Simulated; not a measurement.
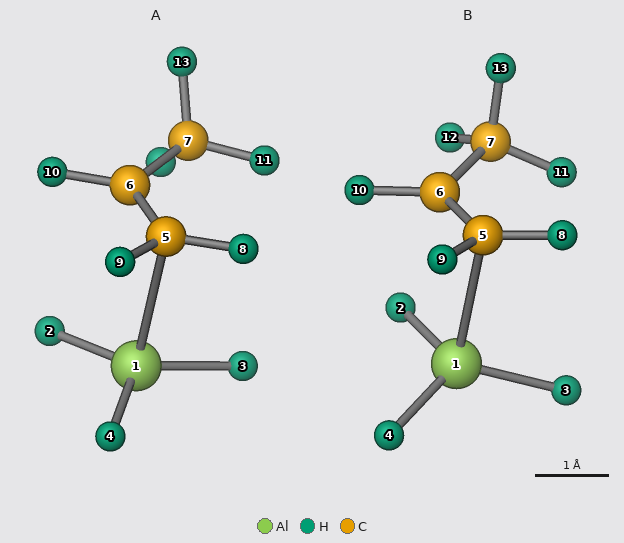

Two geometries of C$_{3}$H$_{9}$Al (started from a transition state, displaced along its imaginary mode), drawn at one scale. One is the start of a relaxation, the other its converged end. The picture is a ball-and-stick view, seen from a free direction.

All numbers below come from RKS PBE0-D4/def2-TZVP. (force threshold 0.005 eV/Å; at most 200 steps)

**Which of the two is the end point?**

Structure A is the relaxed one. The energy falls by 30.9 kJ/mol in 17 accepted moves (21 points after the start). Largest force component: 3.3 eV/Å at the start, 0.0047 eV/Å at the end. The line search rejected the trial steps at points 6, 9, 13, 18 of the run, counted from 0. The atom that moves furthest after the best rigid fit is H2 (0.63 Å). Largest moves by element: H 0.63 Å, Al 0.19 Å, C 0.15 Å. Some distances before and after: Al1–C5 2.311 → 2.453 Å, Al1–H2 1.534 → 1.598 Å, C5–C6 1.306 → 1.343 Å, Al1–H3 1.620 → 1.594 Å. Among the angles between lasting bonds that change: H4–Al1–C5 102.6° → 88.8°, H2–Al1–C5 97.3° → 107.5°, C6–C7–H13 103.2° → 109.2°. Among other motions, groups turn about C6–C7 by about 25°, Al1–C5 by about 25°.

Cost: the PBE0-D4/def2-TZVP run behind this (13 atoms in its input) needed 63 s of wall time on 4 threads of Arm Neoverse V1. Launch command: `dft run in.yaml --threads 4 --pin off --events-out ev --progress --plain --max-ram 9574MiB`. The host was shared with other jobs. The program was a development build.
